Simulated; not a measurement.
# Simulated STM of Ir(100)-(2x1)-Mn, hollow site, part 2 of 3

Wanted: filled- and empty-state images of Ir(100)-(2x1)-Mn, hollow site.

Plane-wave DFT, PBEsol, built-in PAW (the session's first sound run).

So far. Step 2 (Relaxation): The work function of the upper face is 3.90 eV.

## 3. Band densities for the images

This step: plane-wave DFT, PBEsol, built-in PAW; Tersoff-Hamann images.

In the Tersoff-Hamann model the current follows the density of the states between the Fermi level and the bias, at the tip's place. That density is a faint tail, so the mesh is dense, empty bands are added and converged tightly, and narrow windows give the spectrum.

Input file input.yaml:

```yaml
crystal:
  lattice:
    - [5.4305800795, 0.0, 0.0]
    - [0.0, 2.7152900398, 0.0]
    - [0.0, 0.0, 24.8735751702]
  atoms:
    - { symbol: Ir, position: [0.25, 0.5, 0.3417281168] }
    - { symbol: Ir, position: [0.75, 0.5, 0.3417281168] }
    - { symbol: Ir, position: [0.0, 0.0, 0.4189184678] }
    - { symbol: Ir, position: [0.5, 0.0, 0.4189184678] }
    - { symbol: Ir, position: [0.25, 0.5, 0.4962447795] }
    - { symbol: Ir, position: [0.75, 0.5, 0.495009562] }
    - { symbol: Ir, position: [-0.0076515186, 0.0, 0.5722367656] }
    - { symbol: Ir, position: [0.5076515186, 0.0, 0.5722367656] }
    - { symbol: Mn, position: [0.25, 0.5, 0.6366127323], spin: 3.5 }
magnetization:
  spin_polarized: true
kpoints:
  mp_grid: { grid: [12, 22, 1] }
hamiltonian:
  xc: pbesol
scf:
  occupations: { method: fermi_dirac, width: 0.05 }
  convergence: { dr2_threshold: 1.0e-09 }
  n_extra_bands: 20
efield:
  axis: 3
  dipole_correction: true
  ramp_position: 0.97
  ramp_width: 0.06
output:
  band_densities:
    - { e_range: [-0.05, 0] }
    - { e_range: [-0.4, 0] }
    - { e_range: [-1.2, 0] }
    - { e_range: [0, 0.05] }
    - { e_range: [0, 0.4] }
    - { e_range: [0, 1.2] }
    - { e_range: [-2.0, -1.8] }
    - { e_range: [-1.8, -1.6] }
    - { e_range: [-1.6, -1.4] }
    - { e_range: [-1.4, -1.2] }
    - { e_range: [-1.2, -1.0] }
    - { e_range: [-1.0, -0.8] }
    - { e_range: [-0.8, -0.6] }
    - { e_range: [-0.6, -0.4] }
    - { e_range: [-0.4, -0.2] }
    - { e_range: [-0.2, 0.0] }
    - { e_range: [0.0, 0.2] }
    - { e_range: [0.2, 0.4] }
    - { e_range: [0.4, 0.6] }
    - { e_range: [0.6, 0.8] }
    - { e_range: [0.8, 1.0] }
    - { e_range: [1.0, 1.2] }
    - { e_range: [1.2, 1.4] }
    - { e_range: [1.4, 1.6] }
    - { e_range: [1.6, 1.8] }
    - { e_range: [1.8, 2.0] }
  band_residual_tolerance: 0.0001
  dos: { projected: true, e_range: [-5, 4] }
  write_potential: true
  write_density: true
  volumetric_format: npy
```

The run is started by

```console
> dft run input.yaml --threads 4 --pin off --max-ram 6144MiB --backend cpu --events-out ev --progress --plain --runs-dir out
```

Numbers of over 12 decimals in the logs are rounded to 6 here.

What it wrote:

```text
[...]
Crystal: 9 atoms, lattice volume = 366.776 Å³
Basis set: ecut = 420 eV, 7233 PW (Γ)
Bands: 96, of which v1, the nominal top of the filled ones, is band 76 counted from 1 (75 counted from 0)
Symmetry: 4 space group operations
k-points: 84 of 264
[...]
Starting moments: Σ|m| = 3.5 μB on 1 of 9 sites
[...]
SCF iter   1: F=—  HF=-98256.721255 eV  |F-HF|=—  |Δ(HF+E_count)|=         —  Δρ=2.02e-2 (↑1.61e-2 ↓2.02e-2)  dr2=9.61e0  dr2_m=2.32e-1  M=3.717 μB ∫|m|=4.171 μB  β_m=1.00  ethr=3.10e-3  p=0.000 e·Å  D=1.36e-7 V/Å  ΔV_dip=-0.00 eV  dr2_dipole=3.77e-3  V_vac-E_F(+/−)=6.81/6.81 eV  ⟨swp⟩=8.3  Hψ=72876  notcnv=0  defer=278
[...]
SCF iter  14: F=-98255.165152 eV  HF=-98255.165152 eV  |F-HF|=5.82e-11  |Δ(HF+E_count)|=   1.32e-9  Δρ=2.98e-7 (↑2.98e-7 ↓2.85e-7)  dr2=2.79e-10  dr2_m=2.40e-10  M=3.821 μB ∫|m|=4.556 μB  ethr=1.00e-12  p=0.143 e·Å  D=7.04e-2 V/Å  ΔV_dip=-1.75 eV  dr2_dipole=7.19e-12  V_vac-E_F(+/−)=3.90/5.65 eV  ⟨swp⟩=16.6  Hψ=73913  notcnv=0
SCF 1 converged in 14 iterations: F = -98255.165152 eV  dr2 = 2.79e-10
[...]
NSCF: frozen V_eff on 30 k-points
efield: sawtooth ramp at fractional position 0.9700 (kept from the solve that this one continues, or follows in the run), width 0.0600; the density the first Hamiltonian is built on has a dipole p = 0.143 e·Å; the dipole correction subtracts the counter field D = 7.04e-2 V/Å, which shifts the + side's vacuum level by -1.75 eV against the − side's; the planar-averaged density in the ramp window peaks in size at 1.3e-6 e/Å³
SCF converged after 14 iterations
Magnetization: 3.8211 μB (77.4106 up, 73.5894 down)
Absolute magnetization: 4.5711 μB (∫|ρ↑−ρ↓|, with the PAW one-centre terms)
[...]
Per-site moments (μB) at R_I (Å): [(-0.010179, 1.120057), (-0.070759, 1.120057), (-0.00135887, 1.112110), (-0.00135887, 1.112110), (0.023827, 1.120057), (-0.099051, 1.111856), (0.00238051, 1.040693), (0.00238051, 1.040693), (3.538031, 1.040693)]
Free energy (F): -98255.165152 eV
[...]
Internal energy: -98255.082452 eV  (E = F + TS)
E sigma→0 (E₀):  -98255.123802 eV
Entropy (-TS):   -0.082699 eV (-9.189 meV/atom)
Fermi energy:    5.355278 eV
Dipole field:    D = 0.070448 V/Å  (p = 0.142794 e·Å, saw-weighted, corrected)
Work function:   Φ+ = 3.8994 eV   Φ− = 5.6517 eV
[...]
--- Band table (eV; the first three rows and the last of 168) ---
  k-point 0 ↑: bands = [... 72 lower, 4.5246, 4.7026, 5.1101, 5.1818, 5.1913, 5.3260, 5.3434, 6.0358, ... 16 higher]
  k-point 1 ↑: bands = [... 72 lower, 4.4974, 4.5246, 4.9471, 5.1953, 5.3940, 5.4183, 5.4750, 5.5802, ... 16 higher]
  k-point 2 ↑: bands = [... 72 lower, 4.4816, 4.4993, 4.6722, 4.9322, 5.0670, 5.4529, 5.6152, 5.7984, ... 16 higher]
  k-point 83 ↓: bands = [... 72 lower, 5.7175, 6.2551, 6.3120, 6.3410, 6.5331, 6.8824, 7.0478, 7.0642, ... 16 higher]
--- Band densities, each state counted as filled ---
  window                                       electrons  max residual (eV)  cut levels
  e_range: [-0.05, 0]                0.337121 + 0.196970             4.1e-6           0
  e_range: [-0.4, 0]                 2.234848 + 1.935606             4.1e-6           0
  e_range: [-1.2, 0]                 7.000000 + 6.162879             4.1e-6           0
  e_range: [0, 0.05]                 0.318182 + 0.231061             3.7e-6           0
  e_range: [0, 0.4]                  2.090909 + 1.806818             1.2e-5           0
  e_range: [0, 1.2]                  6.424242 + 6.761364             3.8e-5           0
  e_range: [-2, -1.8]                1.375000 + 1.007576             2.6e-6           0
  e_range: [-1.8, -1.6]              1.193182 + 1.223485             2.5e-6           0
  e_range: [-1.6, -1.4]              1.181818 + 1.034091             2.5e-6           0
  e_range: [-1.4, -1.2]              1.208333 + 0.977273             2.5e-6           0
  e_range: [-1.2, -1]                1.022727 + 1.011364             2.5e-6           0
  e_range: [-1, -0.8]                1.200758 + 1.079545             2.7e-6           0
  e_range: [-0.8, -0.6]              1.488636 + 1.079545             2.9e-6           0
  e_range: [-0.6, -0.4]              1.053030 + 1.056818             3.0e-6           0
  e_range: [-0.4, -0.2]              0.984848 + 1.147727             3.0e-6           0
  e_range: [-0.2, 0]                 1.250000 + 0.787879             4.1e-6           0
  e_range: [0, 0.2]                  1.136364 + 0.901515             6.9e-6           0
  e_range: [0.2, 0.4]                0.954545 + 0.905303             1.2e-5           0
  e_range: [0.4, 0.6]                1.000000 + 1.234848             3.5e-5           0
  e_range: [0.6, 0.8]                0.912879 + 1.223485             3.8e-5           0
  e_range: [0.8, 1]                  1.272727 + 1.375000             3.4e-5           0
  e_range: [1, 1.2]                  1.147727 + 1.121212             3.5e-5           0
  e_range: [1.2, 1.4]                0.636364 + 0.727273             2.7e-5           0
  e_range: [1.4, 1.6]                0.454545 + 1.056818             2.7e-5           0
  e_range: [1.6, 1.8]                0.257576 + 1.284091             3.2e-5           0
  e_range: [1.8, 2]                  0.268939 + 0.628788             1.6e-5           0
```

Run time: 7.8 min. Hardware: 4 threads of Arm Neoverse V1, shared host; peak memory 5.3 GiB; 31 min of CPU time.

In the SCF lines HF is the Harris–Foulkes energy and dr2 the Hartree energy of the density residual, in eV; the loop may stop once dr2 is under the threshold and the program's other checks hold. Hψ counts applications of the Hamiltonian.

This step gave:

```yaml
energy_at_zero_smearing: -98255.1238 eV
total_moment: 3.821 μB
work_function_upper_face: 3.899 eV
work_function_lower_face: 5.652 eV
dipole_along_the_normal: 0.1428 e·Å
decay_constant_at_minus_0p05_v: 1.106 Å⁻¹
decay_constant_at_minus_0p4_v: 1.098 Å⁻¹
decay_constant_at_minus_1p2_v: 1.150 Å⁻¹
decay_constant_at_plus_0p05_v: 1.058 Å⁻¹
decay_constant_at_plus_0p4_v: 1.042 Å⁻¹
decay_constant_at_plus_1p2_v: 0.9578 Å⁻¹
step_between_the_vacuum_levels: -1.752 eV
```

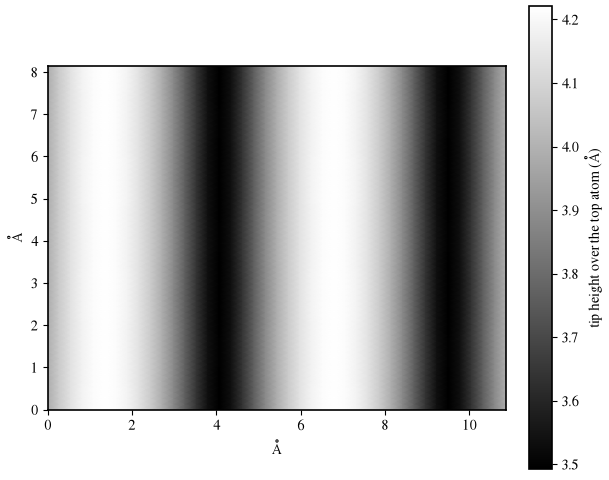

Tip height over the top atom over a1 and a2. Constant current at the density 1.014e-06 e/Å^3, sample bias +0.05 V. The cell is repeated, with its origin at the lower left corner.

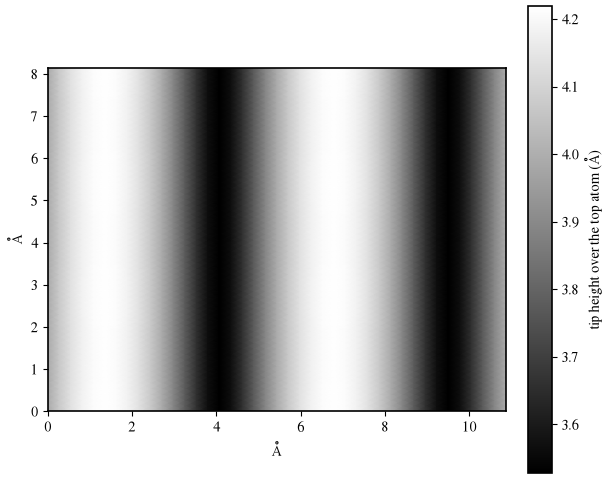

Tip height over the top atom over a1 and a2. Constant current at the density 9.656e-06 e/Å^3, sample bias +0.4 V. The cell is repeated, with its origin at the lower left corner.

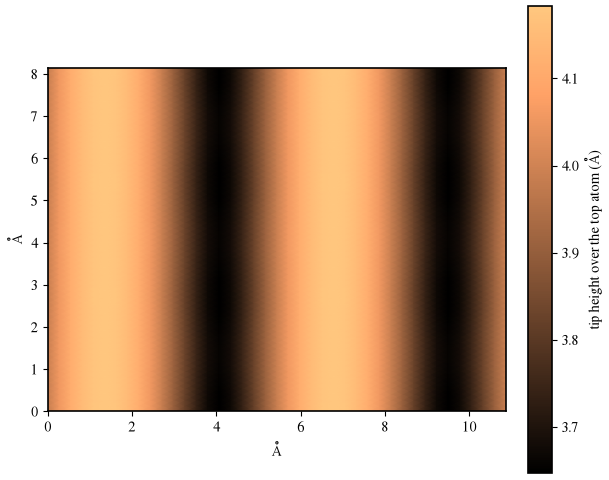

Tip height over the top atom over a1 and a2. Constant current at the density 8.152e-07 e/Å^3, sample bias -0.05 V, tip polarisation 0.4 along the up spin. The cell is repeated, with its origin at the lower left corner.

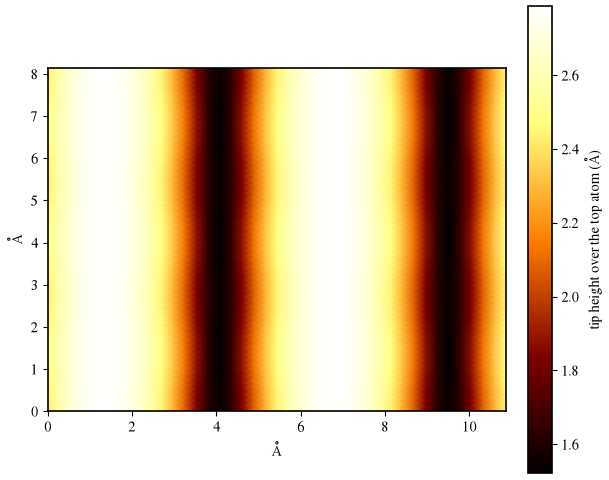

Tip height over the top atom over a1 and a2. Constant current at the density 2.289e-04 e/Å^3, sample bias -0.4 V, tip polarisation 0.4 along the up spin. The cell is repeated, with its origin at the lower left corner.

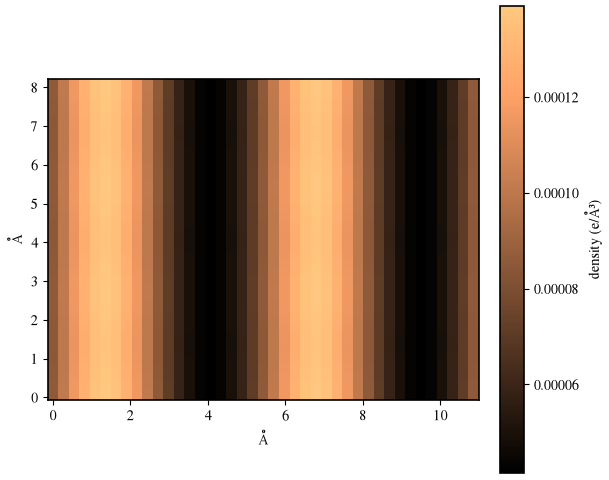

Density over a1 and a2. Constant height 4 Å over the top atom, sample bias +1.2 V, tip polarisation 0.4 along the up spin. The cell is repeated, with its origin at the lower left corner.

Table of local density of states 4 A over the top atom by energy, zero at the Fermi level; values in e/(Å³ eV):

| energy (eV) | mean over the cell | over Mn (atom 9) | over Ir (atom 7) |
| --- | --- | --- | --- |
| -1.90 | 3.4e-6 | 5.4e-6 | 3.2e-6 |
| -1.70 | 8.8e-6 | 1.4e-5 | 8.5e-6 |
| -1.50 | 1.1e-5 | 1.9e-5 | 1.1e-5 |
| -1.30 | 3.0e-5 | 5.2e-5 | 2.8e-5 |
| -1.10 | 1.5e-5 | 2.6e-5 | 1.4e-5 |
| -0.90 | 2.2e-5 | 3.9e-5 | 2.0e-5 |
| -0.70 | 2.3e-5 | 4.0e-5 | 2.2e-5 |
| -0.50 | 1.6e-5 | 2.5e-5 | 1.5e-5 |
| -0.30 | 1.3e-5 | 2.0e-5 | 1.3e-5 |
| -0.10 | 2.1e-5 | 3.4e-5 | 2.1e-5 |
| -0.03 | 1.3e-5 | 1.9e-5 | 1.3e-5 |
| 0.03 | 2.0e-5 | 3.3e-5 | 2.0e-5 |
| 0.10 | 2.4e-5 | 3.7e-5 | 2.3e-5 |
| 0.30 | 2.5e-5 | 4.0e-5 | 2.4e-5 |
| 0.50 | 5.8e-5 | 8.8e-5 | 5.7e-5 |
| 0.70 | 5.2e-5 | 8.0e-5 | 5.1e-5 |
| 0.90 | 9.0e-5 | 1.4e-4 | 8.9e-5 |
| 1.10 | 1.3e-4 | 2.0e-4 | 1.3e-4 |
| 1.30 | 2.9e-4 | 4.5e-4 | 2.9e-4 |
| 1.50 | 5.2e-4 | 8.2e-4 | 5.0e-4 |
| 1.70 | 3.2e-4 | 4.6e-4 | 3.1e-4 |
| 1.90 | 2.6e-4 | 3.9e-4 | 2.5e-4 |

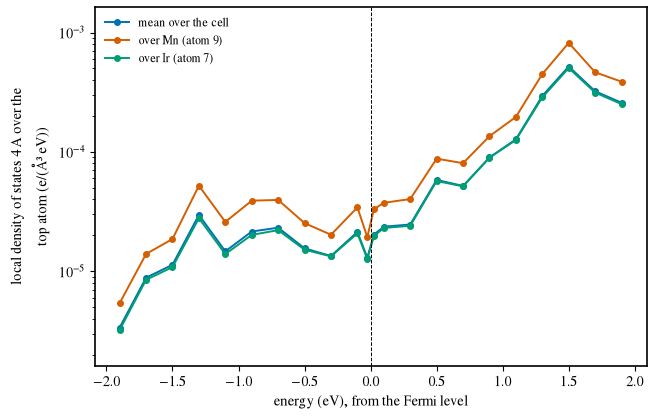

Local density of states 4 A over the top atom, plotted against energy.

Table of spin polarisation of the vacuum states at 4 A by energy, zero at the Fermi level:

| energy (eV) | mean over the cell | over Mn (atom 9) | over Ir (atom 7) |
| --- | --- | --- | --- |
| -1.90 | 0.730 | 0.806 | 0.704 |
| -1.70 | 0.773 | 0.831 | 0.759 |
| -1.50 | 0.823 | 0.860 | 0.808 |
| -1.30 | 0.885 | 0.929 | 0.873 |
| -1.10 | 0.844 | 0.911 | 0.825 |
| -0.90 | 0.886 | 0.928 | 0.873 |
| -0.70 | 0.840 | 0.884 | 0.826 |
| -0.50 | 0.779 | 0.840 | 0.759 |
| -0.30 | 0.600 | 0.669 | 0.581 |
| -0.10 | 0.828 | 0.872 | 0.811 |
| -0.03 | 0.639 | 0.727 | 0.614 |
| 0.03 | 0.854 | 0.874 | 0.838 |
| 0.10 | 0.762 | 0.803 | 0.743 |
| 0.30 | 0.653 | 0.686 | 0.631 |
| 0.50 | 0.598 | 0.639 | 0.587 |
| 0.70 | -0.125 | -0.0949 | -0.146 |
| 0.90 | 0.346 | 0.397 | 0.311 |
| 1.10 | 0.475 | 0.545 | 0.445 |
| 1.30 | -0.331 | -0.277 | -0.336 |
| 1.50 | -0.512 | -0.523 | -0.513 |
| 1.70 | -0.271 | -0.218 | -0.274 |
| 1.90 | 0.571 | 0.612 | 0.563 |

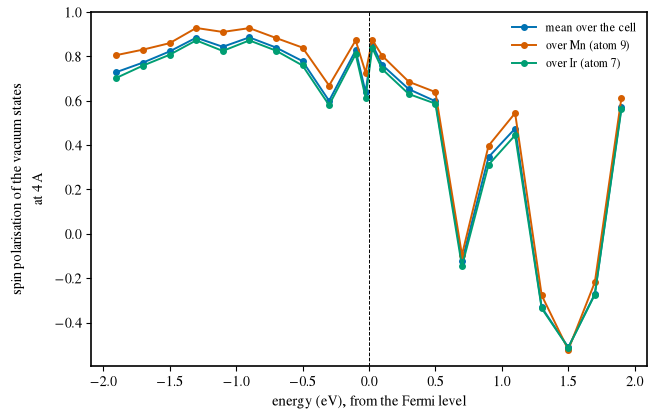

Spin polarisation of the vacuum states at 4 A against energy.

States from 0 to 0.4 eV. Planar mean of the window's density against height over the top atom:

| height over the top atom (Å) | planar mean of the window's density (e/Å³) |
| --- | --- |
| 1.50 | 0.00133 |
| 1.75 | 8.6e-4 |
| 2.00 | 5.4e-4 |
| 2.25 | 3.4e-4 |
| 2.50 | 2.1e-4 |
| 2.75 | 1.3e-4 |
| 3.00 | 7.6e-5 |
| 3.25 | 4.5e-5 |
| 3.50 | 2.7e-5 |
| 3.75 | 1.6e-5 |
| 4.00 | 9.7e-6 |
| 4.25 | 5.7e-6 |
| 4.50 | 3.4e-6 |
| 4.75 | 2.0e-6 |
| 5.00 | 1.2e-6 |
| 5.25 | 6.9e-7 |
| 5.50 | 4.0e-7 |
| 5.75 | 2.4e-7 |
| 6.00 | 1.4e-7 |
| 6.25 | 8.1e-8 |
| 6.50 | 4.8e-8 |
| 6.75 | 2.8e-8 |
| 7.00 | 1.6e-8 |
| 7.25 | 9.6e-9 |

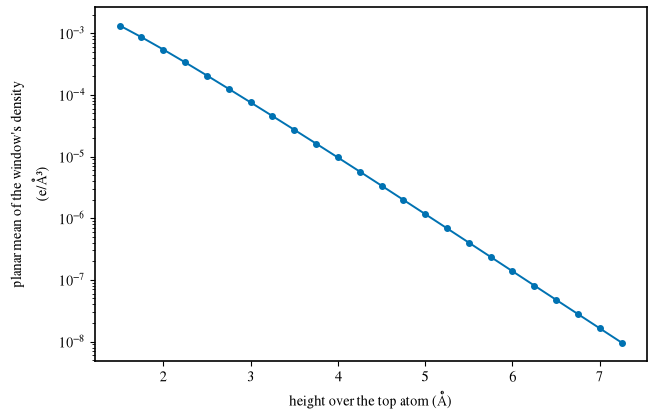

Planar mean of the window's density, plotted against height over the top atom.

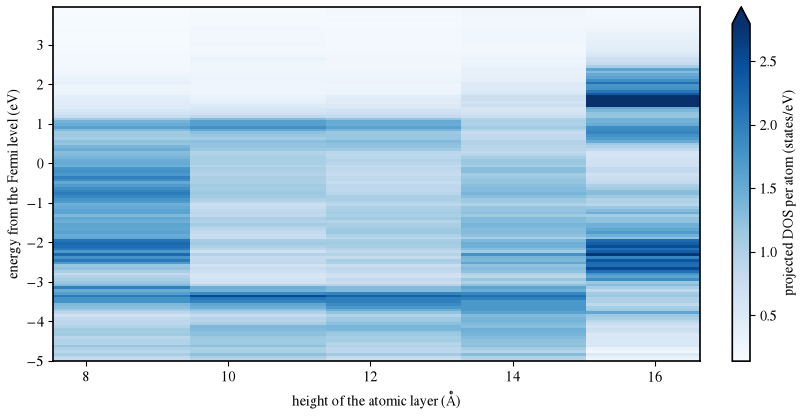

Projected DOS per atom over height of the atomic layer and energy from the Fermi level. Layers: Ir2 Ir2 Ir2 Ir2 Mn from below.

Site moment by atom:

| atom | site moment (μB) |
| --- | --- |
| Ir1 | -0.01 |
| Ir2 | -0.07 |
| Ir3 | 0.00 |
| Ir4 | 0.00 |
| Ir5 | 0.02 |
| Ir6 | -0.10 |
| Ir7 | 0.00 |
| Ir8 | 0.00 |
| Mn9 | 3.54 |

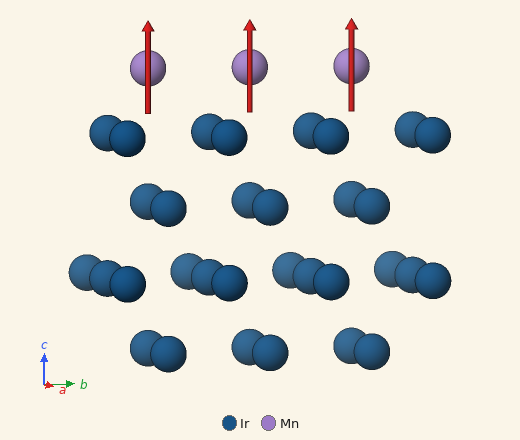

Site moment as arrows, the longest 3.54 μB. Up and down stand for the sign. Arrows give size and sign along the axis of quantisation, drawn up and down the page. 1×3×1 cells are drawn. Some periodic images of atoms are drawn too.

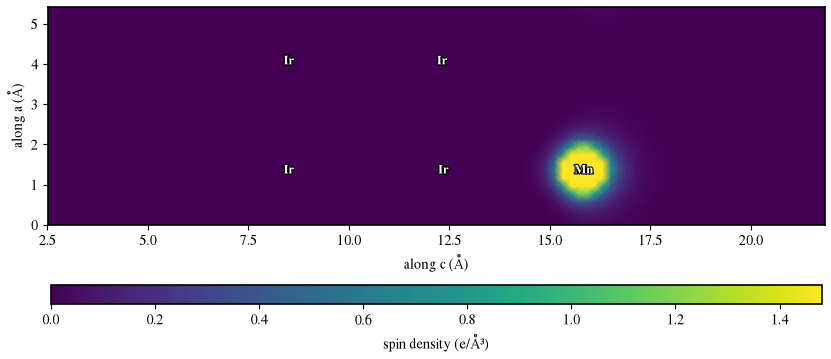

Spin density in the ca plane at fractional y = 0.500, with atoms of Ir and Mn within 0.2 Å of it. The far vacuum is left out of the map.

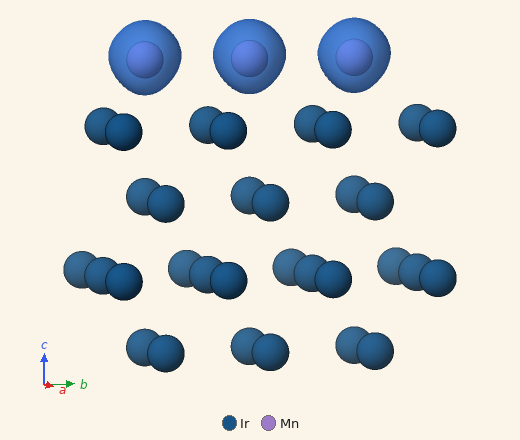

Surface of spin density = 0.21 e/Å³, which holds about 70 % of the integral of its size. 1×3×1 cells are drawn.

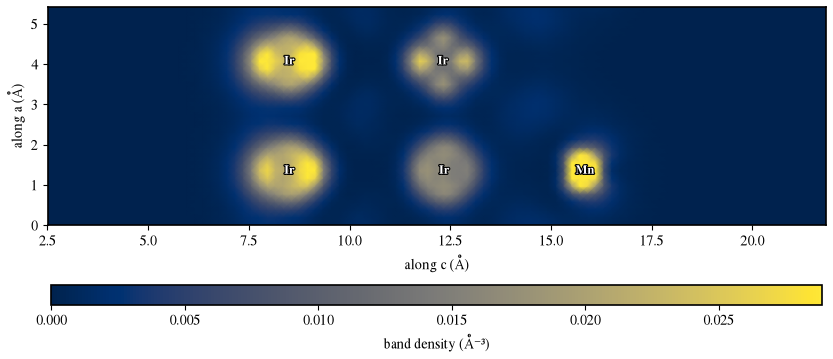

Band density in the ca plane at fractional y = 0.500, with atoms of Ir and Mn within 0.2 Å of it. The far vacuum is left out of the map.

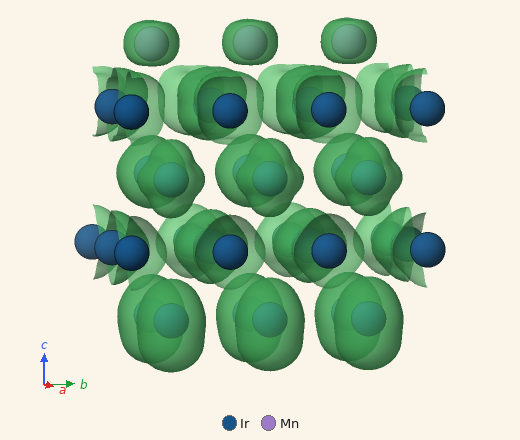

Surface of band density = 0.0045 Å⁻³, which holds about 70 % of the integral of its size. 1×3×1 cells are drawn.

[end of part 2 of 3]

[Logs are printed without paths, hosts, clocks, repeated set-up lines and the standing remarks that a program may print on its own settings, such as how far it seeks lower states.]

[Hosts, paths, dates, database ids (printed as entryN), source tags and the programs' standing remarks are cut or masked in the printed files.]
